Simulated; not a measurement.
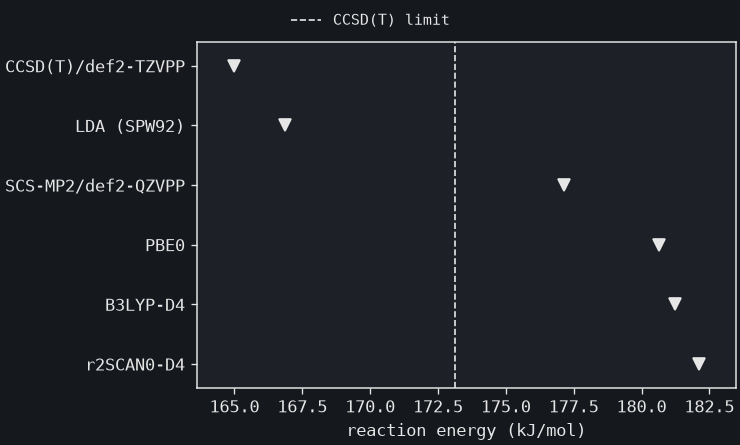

Electronic reaction energy of SnHOCl ([OH][Sn][Cl]) [singlet] + C₂H₆ (CC) → C₂H₆OSn (C[CH2][Sn][OH]) [singlet] + HCl (Cl) (SMILES in brackets) at several levels (functionals in def2-TZVPP unless a basis is named), isolated molecules at PBE0-D4 triple-zeta geometries, minima by their frequencies, no zero-point or thermal terms. The line is frozen-core CCSD(T) at the basis limit (MP2 extrapolated from triple and quadruple zeta, plus CCSD(T) less MP2 in a smaller set). No dispersion term is added to PBE0. The distance of CCSD(T)/def2-TZVPP and SCS-MP2/def2-QZVPP to the limit includes basis error. Core potentials past Kr. The limit lies 8.1 kJ/mol from CCSD(T)/def2-TZVPP, so the line itself is uncertain by a part of that.

> What do zero-point energy and temperature add?

Zero-point change −12.2 kJ/mol; at 298.15 K and 1 bar the CCSD(T) limit plus thermal terms gives an enthalpy of reaction of 163.2 and a free energy of 164.8 kJ/mol (harmonic PBE0-D4 modes, ideal gas).

> What range do the values span, the line included?

From 165.0 kJ/mol (CCSD(T)/def2-TZVPP) to 182.1 kJ/mol (r2SCAN0-D4).

Known limits of this run: outer-core shells are correlated without core-valence functions, which makes the correlated values less sure; spin-orbit coupling is left out, and with Sn it can shift these values; one conformer of each flexible molecule.
